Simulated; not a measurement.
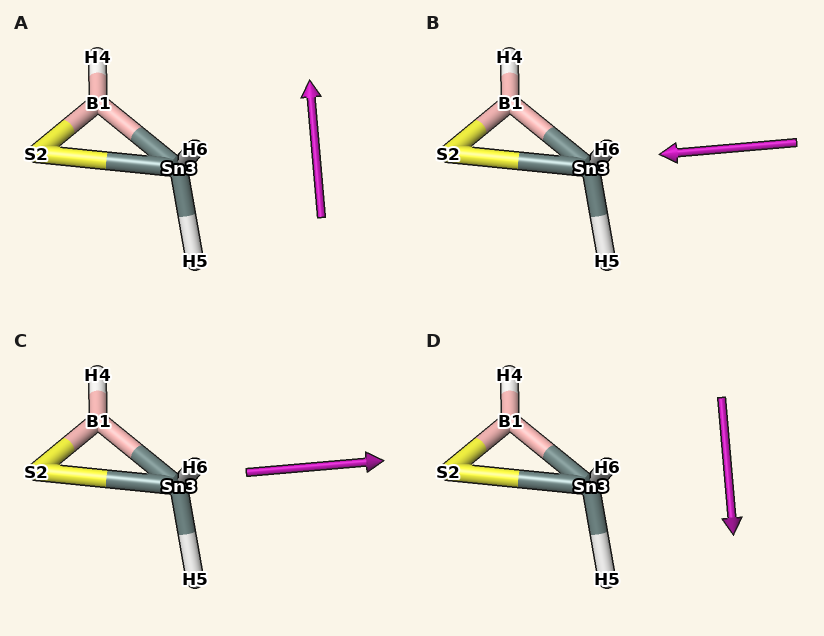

The same molecule four times, each with an arrow. The computed structure is the end point of a PBE0-D4/def2-TZVP optimisation. No frequency run is at hand to confirm it as a minimum. Method: RKS PBE0-D4/def2-TZVP, core potentials on Sn.

Question: Which arrow points along the dipole moment, from the negative to the positive end?

Answer: C. The dipole moment is 1.62 D; it points from the side of S2 to the side of H5, H6 (the outermost atoms at the two ends).

The PBE0-D4/def2-TZVP relaxation behind this (6 atoms in its input) took 32 s on 2 threads of Arm Neoverse V2. The host was shared, so the time is rough. The program was a development build.
